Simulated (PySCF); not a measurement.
# C₅H₁₀OSi: NMR shifts, electronic excitations and K edges in gas and solvents

Aim: compute the NMR shifts, electronic excitations and K edges of C₅H₁₀OSi (`C/C=C\C=C/O[SiH3]`), and see what a dielectric continuum does where one was used.

Computed with PySCF 2.14.0, with density-fitted response routines of our own, on a single molecule, in the gas phase or a continuum. Atoms count from 0, in the outputs and in this text.

## (1) The molecule as given

17 atoms, charge 0, multiplicity 1; geometry from: GFN2-xTB.

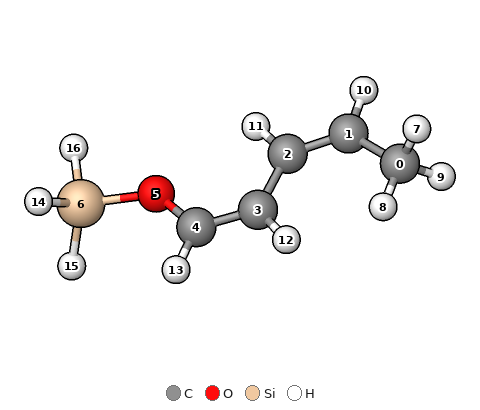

As it starts; carbon grey, oxygen red, silicon light orange, hydrogen white, atoms numbered.

## (2) Optimising the geometry at PBE0-D3(BJ)/def2-SVP

Job settings and geometry (Å):

```
{"job": {"xc": "PBE0", "basis": "def2-SVP", "d3": "d3bj", "grid": 1, "kind": "geom"}, "charge": 0, "multiplicity": 1}
C     -3.204547     0.369035    -0.555141
C     -2.134591     0.679372     0.436908
C     -0.834272     0.392971     0.346177
C     -0.171831    -0.286417    -0.740695
C      1.141363    -0.539243    -0.762683
O      1.972257    -0.181307     0.234555
Si     3.570727    -0.356676     0.466351
H     -3.684715     1.292019    -0.881951
H     -2.821672    -0.150678    -1.427231
H     -3.972149    -0.250048    -0.089652
H     -2.485790     1.197492     1.320399
H     -0.178406     0.686310     1.155147
H     -0.755175    -0.613350    -1.586742
H      1.597864    -1.053436    -1.600955
H      4.326214     0.312009    -0.596388
H      3.940664    -1.774546     0.475668
H      3.687062     0.288525     1.762717
```

Output:

```text
step   0  E = -560.52284793  max force = 0.034257
step   1  E = -560.52807218  max force = 0.004619
step   2  E = -560.52757699  max force = 0.008522
step   3  E = -560.52818116  max force = 0.003443
step   4  E = -560.52836402  max force = 0.001975
step   5  E = -560.52837037  max force = 0.002379
step   6  E = -560.52842560  max force = 0.001737
step   7  E = -560.52844541  max force = 0.000554
step   8  E = -560.52844298  max force = 0.000871
step   9  E = -560.52845706  max force = 0.000362
optimisation converged
```

Wall time 66 s (1 thread, shared host).

The steps of the relaxation: (the energy doesn't fall at every step)

| step | energy from step 0 (eV) | largest force component (eV/Å) |
| --- | --- | --- |
| 0 | 0.0000 | 1.7616 |
| 1 | -0.1422 | 0.2375 |
| 2 | -0.1287 | 0.4382 |
| 3 | -0.1451 | 0.1770 |
| 4 | -0.1501 | 0.1016 |
| 5 | -0.1503 | 0.1223 |
| 6 | -0.1518 | 0.0893 |
| 7 | -0.1523 | 0.0285 |
| 8 | -0.1522 | 0.0448 |
| 9 | -0.1526 | 0.0186 |

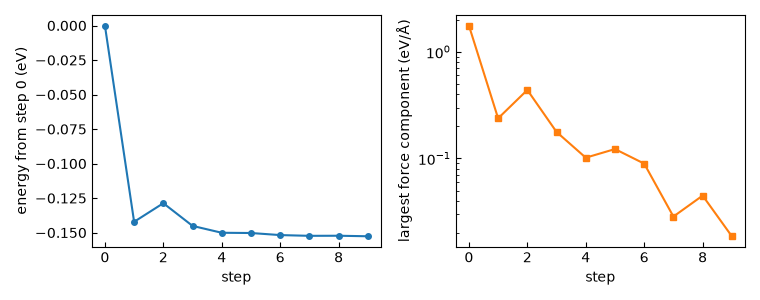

Energy and largest force along the relaxation.

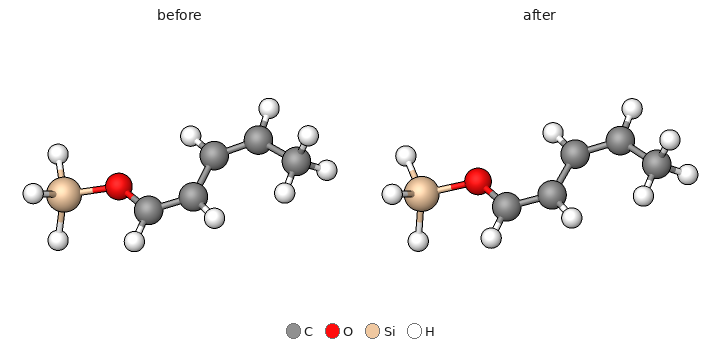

The geometry before (left) and after (right).

Close pairs (by a distance rule), those that changed most:

| bond | before (Å) | after (Å) | change (Å) |
| --- | --- | --- | --- |
| O5–Si6 | 1.625 | 1.677 | +0.052 |
| Si6–H16 | 1.453 | 1.485 | +0.032 |
| Si6–H15 | 1.465 | 1.494 | +0.029 |
| Si6–H14 | 1.465 | 1.494 | +0.029 |
| C3–H12 | 1.078 | 1.092 | +0.014 |
| C4–H13 | 1.084 | 1.098 | +0.014 |
| C0–H8 | 1.085 | 1.099 | +0.014 |
| C1–H10 | 1.083 | 1.096 | +0.014 |

The end geometry stands in the next job.

| at the end point | value |
| --- | --- |
| point group (found at 0.08 Å tolerance) | Cs |
| rotational constants (GHz, main isotopes) | 10.398, 0.705, 0.669 |
| dipole moment (D) | 1.10 |

## (3) NMR shieldings: PBE0/pcSseg-1 in acetonitrile

Job settings and geometry (Å):

```
{"job": {"kind": "nmr", "xc": "PBE0", "basis": "pcSseg-1", "solvent": "acetonitrile", "pop": true}, "charge": 0, "multiplicity": 1}
C     -3.263561     0.086591    -1.156945
C     -2.244868     0.444069    -0.127674
C     -0.920638     0.200749    -0.169266
C     -0.195770    -0.466271    -1.231332
C      1.131220    -0.685780    -1.219666
O      1.926321    -0.295185    -0.199150
Si     3.579242    -0.549624    -0.072537
H     -3.779630     0.987761    -1.530086
H     -2.834609    -0.435582    -2.023135
H     -4.046543    -0.561834    -0.727967
H     -2.629046     0.963073     0.758277
H     -0.310126     0.531648     0.676195
H     -0.734488    -0.825964    -2.110832
H      1.624058    -1.199093    -2.055942
H      4.292783     0.106660    -1.209334
H      3.881576    -2.012625    -0.093299
H      3.981695     0.054374     1.223040
```

Method: GIAO PBE0/pcSseg-1 NMR shielding, non-relativistic, IEF-PCM acetonitrile.

Output:

```text
coarse grid: 14344 points
cycle   1  E = -560.6347023716  dE =  6.766e-01  |g| = 6.358e-01  |ddm| = 3.695e+00
cycle   2  E = -560.5626817022  dE =  7.202e-02  |g| = 9.008e-01  |ddm| = 1.334e+00
cycle   3  E = -560.7140364529  dE = -1.514e-01  |g| = 1.011e-01  |ddm| = 8.880e-01
cycle   4  E = -560.7157507595  dE = -1.714e-03  |g| = 4.067e-02  |ddm| = 1.131e-01
cycle   5  E = -560.7161183136  dE = -3.676e-04  |g| = 1.505e-02  |ddm| = 4.472e-02
cycle   6  E = -560.7161715306  dE = -5.322e-05  |g| = 3.130e-03  |ddm| = 1.374e-02
cycle   7  E = -560.7161738103  dE = -2.280e-06  |g| = 4.310e-04  |ddm| = 2.747e-03
final grid: 132896 points
cycle   8  E = -560.7677970254  dE = -2.038e-05  |g| = 9.537e-03  |ddm| = 2.878e-02
cycle   9  E = -560.7677785714  dE =  1.845e-05  |g| = 1.384e-02  |ddm| = 1.805e-02
cycle  10  E = -560.7678152340  dE = -3.666e-05  |g| = 1.826e-03  |ddm| = 1.194e-02
cycle  11  E = -560.7678159684  dE = -7.344e-07  |g| = 1.791e-04  |ddm| = 1.625e-03
cycle  12  E = -560.7678159727  dE = -4.286e-09  |g| = 1.073e-04  |ddm| = 2.014e-04
cycle  13  E = -560.7678159756  dE = -2.864e-09  |g| = 2.208e-05  |ddm| = 1.034e-04
cycle  14  E = -560.7678159757  dE = -1.105e-10  |g| = 4.642e-06  |ddm| = 2.241e-05
converged SCF energy = -560.7678159757

GIAO shielding tensors (ppm)
atom      isotropic    diamagn.    paramagn.     s11        s22        s33       span
  0 C      169.105     246.706     -77.601    150.253    174.449    182.614     32.362
  1 C       51.924     256.162    -204.238    -52.765     50.349    158.189    210.953
  2 C       57.641     257.146    -199.505    -55.685     61.546    167.063    222.748
  3 C       73.593     258.452    -184.859    -32.692     93.553    159.918    192.610
  4 C       35.568     250.097    -214.529    -54.865     57.792    103.777    158.642
  5 O      239.529     404.246    -164.717    138.830    235.301    344.456    205.626
  6 Si     378.243     878.333    -500.091    328.937    346.992    458.798    129.861
  7 H       29.505      26.140       3.365     25.642     26.902     35.972     10.330
  8 H       29.051      29.522      -0.472     24.317     29.883     32.952      8.635
  9 H       29.506      26.409       3.097     25.643     26.912     35.963     10.320
 10 H       25.604      32.617      -7.013     22.658     25.548     28.608      5.950
 11 H       24.669      34.795     -10.126     21.327     22.631     30.049      8.722
 12 H       25.470      32.397      -6.926     22.663     23.947     29.801      7.137
 13 H       24.775      29.474      -4.699     20.990     25.135     28.201      7.212
 14 H       26.266      27.279      -1.013     23.281     24.644     30.875      7.594
 15 H       26.276      27.490      -1.213     23.291     24.659     30.878      7.587
 16 H       26.347      28.367      -2.020     23.073     25.135     30.834      7.762
```

It took 19 s on 1 thread, shared host.

Shifts follow as δ = σ(reference) − σ, with reference shieldings (ppm) from runs at the same level and on the same kind of geometry: 1H TMS 31.24, 13C TMS 185.5, 29Si TMS 351.8, 17O H2O 343.0. The references are single molecules in the same continuum, so shifts against H2O, NH3, PH3, H3PO4 or CFCl3 are not on the usual liquid scales and can be off by tens of ppm. Atoms listed in one row are averaged.

| atoms | environment | σ (ppm) | δ (ppm) |
| --- | --- | --- | --- |
| C4 | alkene carbon bearing oxygen | 35.6 | 149.9 |
| C1 | alkene CH | 51.9 | 133.5 |
| C2 | alkene CH | 57.6 | 127.8 |
| C3 | β carbon of an enol-ether or enamine type C=C | 73.6 | 111.9 |
| C0 | allylic methyl carbon | 169.1 | 16.4 |
| H11 | hydrogen on an alkene CH | 24.67 | 6.57 |
| H13 | hydrogen on an alkene carbon bearing oxygen | 24.78 | 6.46 |
| H12 | hydrogen on a β carbon of an enol-ether or enamine type C=C | 25.47 | 5.77 |
| H10 | hydrogen on an alkene CH | 25.60 | 5.64 |
| H14, H15, H16 | hydrogen on a silicon bonded to O | 26.30 | 4.94 |
| H7, H8, H9 | hydrogen on an allylic methyl carbon | 29.35 | 1.89 |
| O5 | oxygen bonded to C, Si | 239.5 | 103.5 |
| Si6 | silicon bonded to O, 3 H | 378.2 | -26.5 |

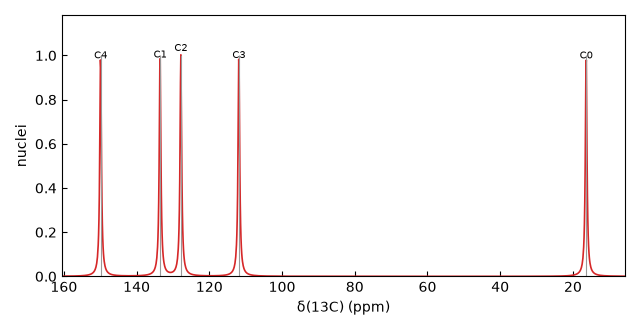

13C lines at the computed shifts, without couplings. Lines are broadened to a width of 0.53 ppm (Lorentzian).

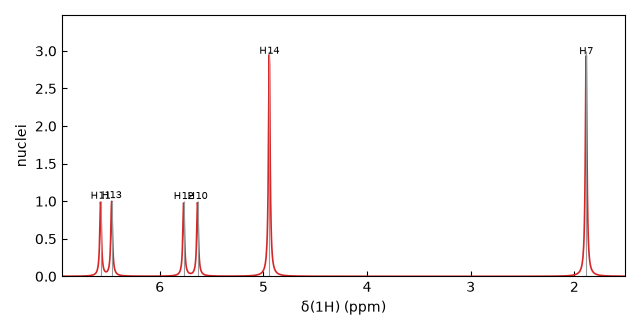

1H lines at the computed shifts, without couplings. Lines are broadened to a width of 0.02 ppm (Lorentzian).

The run also stored atomic charges by several schemes (e):

| atoms | Mulliken | IAO | Hirshfeld | ESP fit |
| --- | --- | --- | --- | --- |
| C0 | -0.24 | -0.42 | -0.12 | -0.23 |
| C1 | -0.23 | -0.15 | -0.05 | -0.11 |
| C2 | -0.14 | -0.18 | -0.08 | -0.21 |
| C3 | -0.26 | -0.23 | -0.10 | -0.20 |
| C4 | 0.20 | 0.05 | 0.02 | -0.11 |
| O5 | -0.61 | -0.59 | -0.20 | -0.23 |
| Si6 | 0.69 | 0.85 | 0.40 | 0.52 |

IAO charges:

C0 -0.42; C1 -0.15; C2 -0.18; C3 -0.23; C4 0.05; O5 -0.59; Si6 0.85; H7 0.15; H8 0.14; H9 0.15; H10 0.15; H11 0.15; H12 0.16; H13 0.15; H14 -0.13; H15 -0.13; H16 -0.11

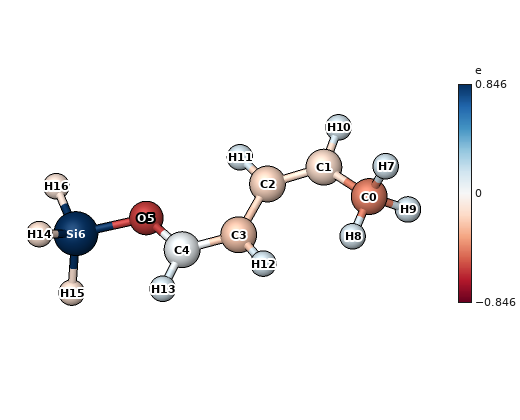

IAO charges, as colours on the atoms.

Mayer bond orders: C0–C1 1.07, C1–C2 1.86, C2–C3 1.09, C3–C4 1.81, C4–O5 1.00, O5–Si6 0.87.

## (4) Shielding tensors: PBE0/pcSseg-1 in cyclohexane

Settings changed since step 3:

```diff
@@ -1,2 +1,2 @@
-{"job": {"kind": "nmr", "xc": "PBE0", "basis": "pcSseg-1", "solvent": "acetonitrile", "pop": true}, "charge": 0, "multiplicity": 1}
+{"job": {"kind": "nmr", "xc": "PBE0", "basis": "pcSseg-1", "solvent": "cyclohexane", "pop": false}, "charge": 0, "multiplicity": 1}
 C     -3.263561     0.086591    -1.156945
```

Method: GIAO PBE0/pcSseg-1 NMR shielding, non-relativistic, IEF-PCM cyclohexane.

Output:

```text
coarse grid: 14344 points
cycle   1  E = -560.6273960699  dE =  6.836e-01  |g| = 6.454e-01  |ddm| = 3.696e+00
cycle   2  E = -560.5432424731  dE =  8.415e-02  |g| = 9.376e-01  |ddm| = 1.432e+00
cycle   3  E = -560.7104325256  dE = -1.672e-01  |g| = 9.983e-02  |ddm| = 9.647e-01
cycle   4  E = -560.7119994437  dE = -1.567e-03  |g| = 4.444e-02  |ddm| = 1.170e-01
cycle   5  E = -560.7124345018  dE = -4.351e-04  |g| = 1.726e-02  |ddm| = 5.271e-02
cycle   6  E = -560.7125061672  dE = -7.167e-05  |g| = 3.567e-03  |ddm| = 1.655e-02
cycle   7  E = -560.7125091179  dE = -2.951e-06  |g| = 6.545e-04  |ddm| = 3.412e-03
final grid: 132896 points
cycle   8  E = -560.7641538277  dE = -1.987e-05  |g| = 9.630e-03  |ddm| = 2.869e-02
cycle   9  E = -560.7641333262  dE =  2.050e-05  |g| = 1.420e-02  |ddm| = 1.867e-02
cycle  10  E = -560.7641722912  dE = -3.896e-05  |g| = 1.959e-03  |ddm| = 1.263e-02
cycle  11  E = -560.7641731604  dE = -8.692e-07  |g| = 2.216e-04  |ddm| = 1.818e-03
cycle  12  E = -560.7641731675  dE = -7.182e-09  |g| = 1.280e-04  |ddm| = 2.635e-04
cycle  13  E = -560.7641731718  dE = -4.207e-09  |g| = 2.516e-05  |ddm| = 1.305e-04
cycle  14  E = -560.7641731719  dE = -1.423e-10  |g| = 8.957e-06  |ddm| = 2.820e-05
converged SCF energy = -560.7641731719

GIAO shielding tensors (ppm)
atom      isotropic    diamagn.    paramagn.     s11        s22        s33       span
  0 C      168.803     246.286     -77.484    150.341    173.886    182.181     31.840
  1 C       53.310     256.098    -202.788    -50.747     53.248    157.430    208.177
  2 C       56.396     256.587    -200.191    -57.376     59.667    166.897    224.274
  3 C       72.389     258.304    -185.914    -34.713     92.857    159.024    193.737
  4 C       37.181     250.180    -212.999    -52.722     61.304    102.962    155.685
  5 O      240.509     403.868    -163.359    141.194    237.366    342.966    201.772
  6 Si     379.750     878.467    -498.717    329.507    348.734    461.008    131.501
  7 H       29.571      26.223       3.348     25.724     27.007     35.982     10.258
  8 H       29.156      29.612      -0.456     24.462     30.023     32.984      8.522
  9 H       29.573      26.494       3.079     25.727     27.018     35.974     10.247
 10 H       25.739      32.698      -6.959     22.765     25.691     28.760      5.995
 11 H       24.618      34.667     -10.050     21.253     22.529     30.072      8.819
 12 H       25.620      32.444      -6.824     22.901     23.894     30.065      7.164
 13 H       25.008      29.679      -4.670     21.248     25.261     28.517      7.269
 14 H       26.299      27.366      -1.068     23.320     24.670     30.907      7.586
 15 H       26.308      27.579      -1.272     23.330     24.684     30.910      7.580
 16 H       26.361      28.448      -2.087     23.092     25.133     30.859      7.767
```

Wall time 16 s (1 thread, shared host).

In short: δ C4 147.6, C1 131.5, C2 128.4, C3 112.4, H11 6.64, H13 6.25 ppm.

## (5) Excited states and response: CAM-B3LYP/def2-SVPD

Settings changed since step 4:

```diff
@@ -1,2 +1,2 @@
-{"job": {"kind": "nmr", "xc": "PBE0", "basis": "pcSseg-1", "solvent": "cyclohexane", "pop": false}, "charge": 0, "multiplicity": 1}
+{"job": {"kind": "uv", "xc": "CAM-B3LYP", "basis": "def2-SVPD", "dynamic": true, "nstates": 6, "ntriplets": 0}, "charge": 0, "multiplicity": 1}
 C     -3.263561     0.086591    -1.156945
```

With the program's defaults for keys left out, this is: TDDFT CAM-B3LYP/def2-SVPD, vertical, gas phase, core orbitals frozen in the response.

Output:

```text
coarse grid: 14344 points
cycle   1  E = -560.6601021558  dE =  7.606e-01  |g| = 6.241e-01  |ddm| = 9.700e+00
cycle   2  E = -560.6254961185  dE =  3.461e-02  |g| = 7.958e-01  |ddm| = 2.064e+00
cycle   3  E = -560.7427489785  dE = -1.173e-01  |g| = 7.518e-02  |ddm| = 1.033e+00
cycle   4  E = -560.7435534012  dE = -8.044e-04  |g| = 4.473e-02  |ddm| = 2.261e-01
cycle   5  E = -560.7440606984  dE = -5.073e-04  |g| = 1.105e-02  |ddm| = 1.064e-01
cycle   6  E = -560.7440900233  dE = -2.932e-05  |g| = 2.189e-03  |ddm| = 2.840e-02
cycle   7  E = -560.7440915801  dE = -1.557e-06  |g| = 6.045e-04  |ddm| = 7.828e-03
final grid: 132896 points
cycle   8  E = -560.8401656599  dE = -2.734e-05  |g| = 2.835e-03  |ddm| = 1.042e-01
cycle   9  E = -560.8401663450  dE = -6.851e-07  |g| = 2.458e-03  |ddm| = 1.767e-02
cycle  10  E = -560.8401678047  dE = -1.460e-06  |g| = 3.932e-04  |ddm| = 5.586e-03
cycle  11  E = -560.8401678297  dE = -2.506e-08  |g| = 1.940e-04  |ddm| = 8.950e-04
cycle  12  E = -560.8401678378  dE = -8.055e-09  |g| = 2.243e-05  |ddm| = 4.023e-04
cycle  13  E = -560.8401678379  dE = -1.417e-10  |g| = 7.280e-06  |ddm| = 9.667e-05
converged SCF energy = -560.8401678379

Static polarisability (au): isotropic 103.540, principal 69.405 83.497 157.719

Singlet excitations
state   eV       nm        f      main configurations
  1   5.3170    233.2   0.87855   H->L 0.98
  2   5.4858    226.0   0.00172   H->L+1 0.88
  3   6.1965    200.1   0.01368   H->L+4 0.72, H->L+5 0.11, H->L+3 0.11
  4   6.2496    198.4   0.00008   H->L+3 0.62, H->L+2 0.14, H->L+4 0.10
  5   6.5157    190.3   0.00461   H->L+2 0.75, H->L+3 0.18
  6   6.7704    183.1   0.00913   H->L+5 0.81, H->L+4 0.11
```

It took 35 s on 1 thread, shared host.

Frontier orbitals and where they lie:

| orbital | eV | atoms |
| --- | --- | --- |
| HOMO−3 | -11.08 | O5 14 %, Si6 12 %, C1 11 % |
| HOMO−2 | -10.53 | O5 28 %, C2 9 %, C1 8 % |
| HOMO−1 | -9.76 | C2 25 %, C3 19 %, O5 15 % |
| HOMO | -7.15 | C1 21 %, C4 19 %, C3 19 % |
| LUMO | 0.55 | C4 22 %, C1 21 %, C2 14 % |
| LUMO+1 | 0.92 | Si6 36 %, H14 12 %, H15 12 % |
| LUMO+2 | 1.28 | Si6 58 %, H16 11 %, H14 10 % |

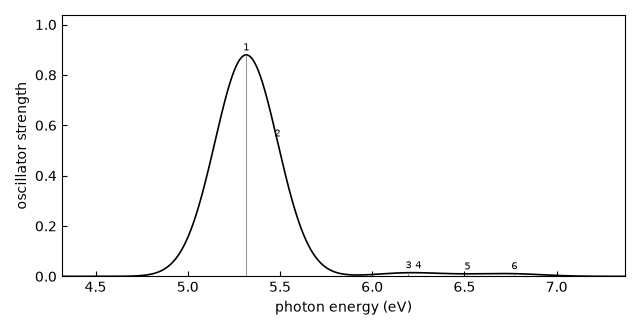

Absorption spectrum from the 6 singlet states computed; above the last one it falls off for lack of states. Lines are broadened to a width of 0.40 eV (Gaussian).

Ground-state properties from the same run:

| property | computed |
| --- | --- |
| dipole moment (D) | 1.00 |
| polarisability (Å³) | 15.34 |
| HOMO–LUMO gap (eV) | 7.69 |
| −ε(HOMO) (eV) | 7.15 |
| C6 with itself (au) | 3575 |

## (6) TDDFT and polarisability: CAM-B3LYP/def2-SVPD in acetonitrile

Settings changed since step 5:

```diff
@@ -1,2 +1,2 @@
-{"job": {"kind": "uv", "xc": "CAM-B3LYP", "basis": "def2-SVPD", "dynamic": true, "nstates": 6, "ntriplets": 0}, "charge": 0, "multiplicity": 1}
+{"job": {"kind": "uv", "xc": "CAM-B3LYP", "basis": "def2-SVPD", "solvent": "acetonitrile", "nstates": 6, "ntriplets": 0}, "charge": 0, "multiplicity": 1}
 C     -3.263561     0.086591    -1.156945
```

With the program's defaults for keys left out, this is: TDDFT CAM-B3LYP/def2-SVPD, vertical, IEF-PCM acetonitrile (non-equilibrium linear response), core orbitals frozen in the response.

Output:

```text
coarse grid: 14344 points
cycle   1  E = -560.6702508052  dE =  7.510e-01  |g| = 6.090e-01  |ddm| = 9.811e+00
cycle   2  E = -560.6455166485  dE =  2.473e-02  |g| = 7.512e-01  |ddm| = 1.903e+00
cycle   3  E = -560.7476759711  dE = -1.022e-01  |g| = 7.531e-02  |ddm| = 9.224e-01
cycle   4  E = -560.7486122688  dE = -9.363e-04  |g| = 3.887e-02  |ddm| = 2.150e-01
cycle   5  E = -560.7489964057  dE = -3.841e-04  |g| = 9.476e-03  |ddm| = 9.050e-02
cycle   6  E = -560.7490180961  dE = -2.169e-05  |g| = 1.896e-03  |ddm| = 2.492e-02
cycle   7  E = -560.7490194067  dE = -1.311e-06  |g| = 5.831e-04  |ddm| = 6.884e-03
final grid: 132896 points
cycle   8  E = -560.8450667434  dE = -2.758e-05  |g| = 2.814e-03  |ddm| = 1.060e-01
cycle   9  E = -560.8450674760  dE = -7.326e-07  |g| = 2.407e-03  |ddm| = 1.581e-02
cycle  10  E = -560.8450688511  dE = -1.375e-06  |g| = 4.147e-04  |ddm| = 5.115e-03
cycle  11  E = -560.8450688802  dE = -2.916e-08  |g| = 1.670e-04  |ddm| = 8.330e-04
cycle  12  E = -560.8450688864  dE = -6.134e-09  |g| = 2.530e-05  |ddm| = 3.978e-04
cycle  13  E = -560.8450688866  dE = -1.764e-10  |g| = 1.052e-05  |ddm| = 7.639e-05
converged SCF energy = -560.8450688866

Static polarisability (au): isotropic 138.113, principal 96.159 114.091 204.089

Singlet excitations
state   eV       nm        f      main configurations
  1   5.1582    240.4   0.97059   H->L 0.98
  2   5.6314    220.2   0.00144   H->L+1 0.90
  3   6.3245    196.0   0.00951   H->L+4 0.45, H->L+3 0.32, H->L+2 0.13
  4   6.4099    193.4   0.01206   H->L+4 0.44, H->L+3 0.41
  5   6.7602    183.4   0.01281   H->L+2 0.72, H->L+3 0.18
  6   7.0192    176.6   0.00650   H->L+5 0.86
```

Run time: 31 s. Hardware: 1 thread, shared host.

Key values: HOMO -7.22 eV, LUMO 0.50 eV; lowest singlet 5.16 eV.

## (7) TDDFT and polarisability: CAM-B3LYP/def2-SVPD in cyclohexane

Settings changed since step 6:

```diff
@@ -1,2 +1,2 @@
-{"job": {"kind": "uv", "xc": "CAM-B3LYP", "basis": "def2-SVPD", "solvent": "acetonitrile", "nstates": 6, "ntriplets": 0}, "charge": 0, "multiplicity": 1}
+{"job": {"kind": "uv", "xc": "CAM-B3LYP", "basis": "def2-SVPD", "solvent": "cyclohexane", "nstates": 6, "ntriplets": 0}, "charge": 0, "multiplicity": 1}
 C     -3.263561     0.086591    -1.156945
```

Method: TDDFT CAM-B3LYP/def2-SVPD, vertical, IEF-PCM cyclohexane (non-equilibrium linear response), core orbitals frozen in the response.

Output:

```text
coarse grid: 14344 points
cycle   1  E = -560.6641209080  dE =  7.569e-01  |g| = 6.176e-01  |ddm| = 9.747e+00
cycle   2  E = -560.6340923072  dE =  3.003e-02  |g| = 7.763e-01  |ddm| = 1.968e+00
cycle   3  E = -560.7445289700  dE = -1.104e-01  |g| = 7.561e-02  |ddm| = 9.823e-01
cycle   4  E = -560.7454035380  dE = -8.746e-04  |g| = 4.219e-02  |ddm| = 2.218e-01
cycle   5  E = -560.7458553001  dE = -4.518e-04  |g| = 1.034e-02  |ddm| = 9.892e-02
cycle   6  E = -560.7458809272  dE = -2.563e-05  |g| = 2.039e-03  |ddm| = 2.667e-02
cycle   7  E = -560.7458823401  dE = -1.413e-06  |g| = 5.856e-04  |ddm| = 7.306e-03
final grid: 132896 points
cycle   8  E = -560.8419471314  dE = -2.743e-05  |g| = 2.819e-03  |ddm| = 1.048e-01
cycle   9  E = -560.8419478437  dE = -7.122e-07  |g| = 2.421e-03  |ddm| = 1.683e-02
cycle  10  E = -560.8419492501  dE = -1.406e-06  |g| = 3.997e-04  |ddm| = 5.316e-03
cycle  11  E = -560.8419492763  dE = -2.621e-08  |g| = 1.838e-04  |ddm| = 8.574e-04
cycle  12  E = -560.8419492835  dE = -7.240e-09  |g| = 2.110e-05  |ddm| = 4.015e-04
cycle  13  E = -560.8419492837  dE = -1.307e-10  |g| = 7.019e-06  |ddm| = 8.339e-05
converged SCF energy = -560.8419492837

Static polarisability (au): isotropic 115.935, principal 77.463 93.788 176.554

Singlet excitations
state   eV       nm        f      main configurations
  1   5.1157    242.4   0.99195   H->L 0.98
  2   5.5442    223.6   0.00201   H->L+1 0.89
  3   6.2481    198.4   0.01398   H->L+4 0.80, H->L+5 0.09
  4   6.2871    197.2   0.00449   H->L+3 0.71, H->L+2 0.11
  5   6.6040    187.7   0.00862   H->L+2 0.75, H->L+3 0.17
  6   6.8536    180.9   0.01014   H->L+5 0.83, H->L+4 0.08
```

It took 32 s on 1 thread, shared host.

This run: HOMO -7.15 eV, LUMO 0.55 eV; lowest singlet 5.12 eV.

(Continued in part 2 of 2.)
